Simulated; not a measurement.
# Electrostatic potential of honeycomb SiC bilayer

Honeycomb SiC bilayer between vacuum on both sides (PBE-D3(BJ), 18 × 18 k-points in the plane). The curve is the electrostatic potential energy of an electron, averaged over planes parallel to the surface; zero is the valence edge.

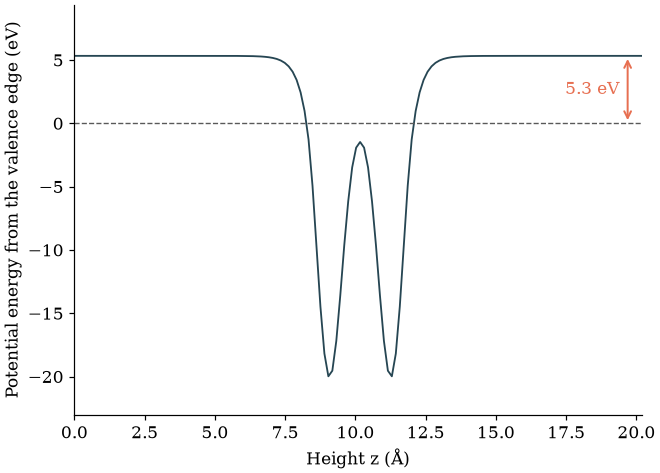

Away from the layers the potential is flat, and its height above the valence edge is the ionisation energy: 5.3 eV on both faces. Near the atoms the curve depends on how their cores are smoothed; only its flat parts count here. PBE puts the valence edge too high as a rule, so measured ionisation energies tend to be larger. The sheet is a model: the run doesn't tell whether it can be made.

Values given without a source come from calculations.

Cost of the run (SCF, bands and DOS, PBE-D3(BJ), SiC, 4 atoms, k-mesh 18×18×1, cutoff 420 eV): 20 s of wall time on 2 threads of Intel Xeon at 2.50GHz (Skylake/Cascade Lake), shared host.
